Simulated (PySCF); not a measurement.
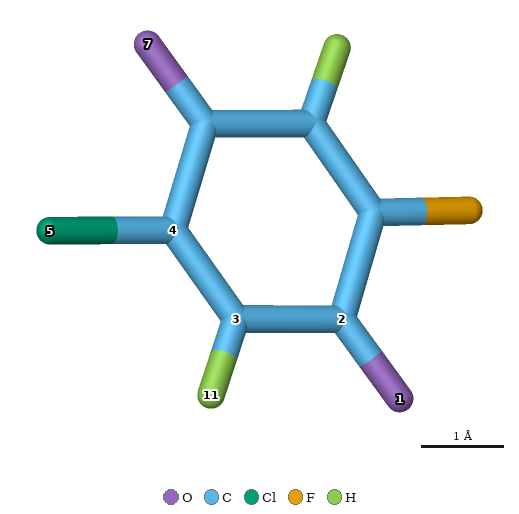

Figure 1. The input geometry (stick view, seen at a tilt; atoms are numbered from 1 in the order of the input). Bond lengths as drawn: C–C 1.34 to 1.50 Å, C–Cl 1.70 Å, C–F 1.33 Å, C–H 1.08 Å and C–O 1.21 Å.

C6H2ClFO2: excited-state calculation

System: C6H2ClFO2, SMILES O=C1C=C(Cl)C(=O)C=C1F.
Method: TDDFT B3LYP/def2-SVPD, vertical, IEF-PCM chloroform (non-equilibrium linear response), core orbitals frozen in the response (PySCF 2.14.0).

The geometry comes from this level: GFN2-xTB. It belongs to a series of runs on one base structure; here: solvent chloroform; B3LYP/def2-SVPD; 1 states; grid level 1; aux def2-universal-jkfit.

The input
```
{"job": {"kind": "uv", "xc": "B3LYP", "basis": "def2-SVPD", "solvent": "chloroform", "nstates": 1, "ntriplets": 2, "tda": false, "scf": {"aux": "def2-universal-jkfit"}, "grid": 1}, "charge": 0, "multiplicity": 1}
O     -1.075874     2.476360     0.059798
C     -0.590577     1.368913     0.031955
C      0.849559     1.119779    -0.077746
C      1.370142    -0.117240    -0.107370
Cl     3.047657    -0.393684    -0.232268
C      0.529148    -1.353572    -0.034293
O      1.007042    -2.461958    -0.066087
C     -0.913408    -1.109172     0.077982
C     -1.417991     0.128243     0.107896
F     -2.730221     0.323674     0.210782
H      1.478178     1.996793    -0.132839
H     -1.552457    -1.978823     0.136162
```

The first line tells a small driver script what to run in PySCF; the rest is the geometry in Å.

Launched with:
```bash
OMP_NUM_THREADS=1 python <driver script> task.json out
```

Output
```
final grid: 58000 points
cycle   1  E = -939.5578818256  dE =  2.022e+00  |g| = 1.176e+00  |ddm| = 8.238e+00
cycle   2  E = -938.2733736515  dE =  1.285e+00  |g| = 2.771e+00  |ddm| = 6.259e+00
cycle   3  E = -939.8336088443  dE = -1.560e+00  |g| = 1.636e-01  |ddm| = 5.004e+00
cycle   4  E = -939.8359184810  dE = -2.310e-03  |g| = 1.335e-01  |ddm| = 5.180e-01
cycle   5  E = -939.8396620143  dE = -3.744e-03  |g| = 3.101e-02  |ddm| = 2.228e-01
cycle   6  E = -939.8398742967  dE = -2.123e-04  |g| = 1.061e-02  |ddm| = 8.223e-02
cycle   7  E = -939.8398953903  dE = -2.109e-05  |g| = 4.681e-03  |ddm| = 2.079e-02
cycle   8  E = -939.8398995979  dE = -4.208e-06  |g| = 1.660e-03  |ddm| = 7.752e-03
cycle   9  E = -939.8399001781  dE = -5.802e-07  |g| = 4.880e-04  |ddm| = 4.061e-03
cycle  10  E = -939.8399002231  dE = -4.500e-08  |g| = 2.352e-04  |ddm| = 1.313e-03
cycle  11  E = -939.8399002351  dE = -1.205e-08  |g| = 5.134e-05  |ddm| = 4.179e-04
cycle  12  E = -939.8399002355  dE = -3.608e-10  |g| = 3.227e-05  |ddm| = 1.757e-04
cycle  13  E = -939.8399002357  dE = -2.156e-10  |g| = 1.723e-05  |ddm| = 1.204e-04
converged SCF energy = -939.8399002357

Static polarisability (au): isotropic 118.720, principal 61.495 109.853 184.811

Singlet excitations
state   eV       nm        f      main configurations
  1   2.7895    444.5   0.00001   H-1->L 0.98

Triplet excitations (Tamm-Dancoff, eV): 2.2972 2.3499
```

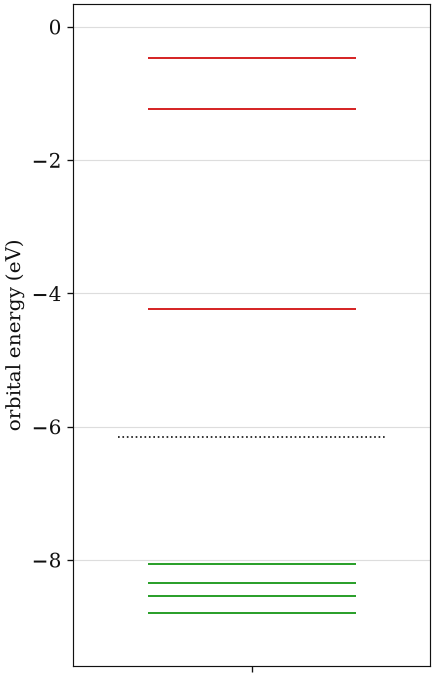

Figure 2. Orbital energies near the frontier; the dotted line parts filled from empty levels, and levels within 0.02 eV of each other stand side by side. Highest filled −8.06 eV, lowest empty −4.23 eV, 3.83 eV apart.

Results in brief

- outcome: converged
- total energy: −939.839900 hartree
- HOMO: −8.06 eV
- LUMO: −4.23 eV
- dipole moment: 0.50 D
- mean polarisability: 118.72 a.u.
- lowest singlet excitation: 2.79 eV
- hardware: 1 CPU thread, shared host
- wall time: 20 s
- peak memory: 0.96 GiB

Settings chosen away from the usual ones: solvent chloroform; B3LYP/def2-SVPD; 1 states; grid level 1; aux def2-universal-jkfit.

Hardware: one thread of Intel Xeon 6975P-C. The machine was shared with other jobs.
